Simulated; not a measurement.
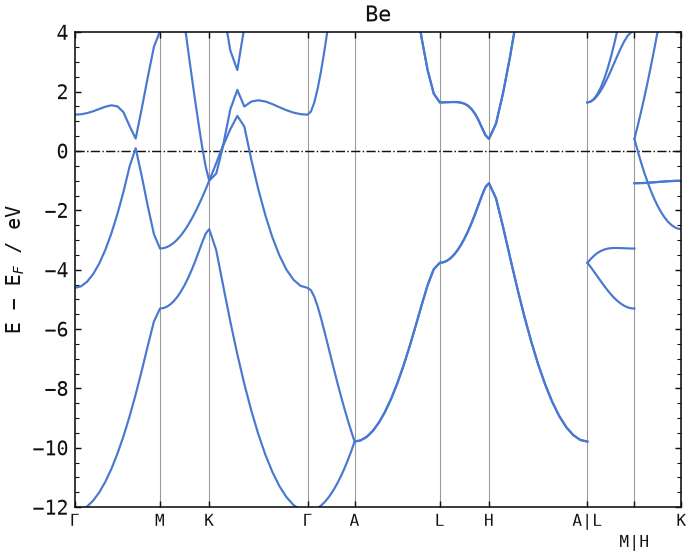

Band structure of Be, space group P6_3/mmc (No. 194), 2 atoms in the cell, hcp type. DFT r2SCAN, scalar-relativistic, plane waves, PAW, no spin polarisation, 20×20×12 k mesh, 600 eV cutoff. Energies are counted from the Fermi level.

A metal: 2 bands cross the Fermi level along this path. Bands cross the Fermi level on Γ–M, M–K, K–Γ and H–K, and not on Γ–A, A–L, L–H, H–A and L–M. At Γ the nearest levels lie 4.61 eV below and 1.22 eV above the Fermi level.

Time and hardware: a run of the r2SCAN single point behind this (2 atoms in its input) took 47 s on 2 threads (processor not recorded). The program was a development build.
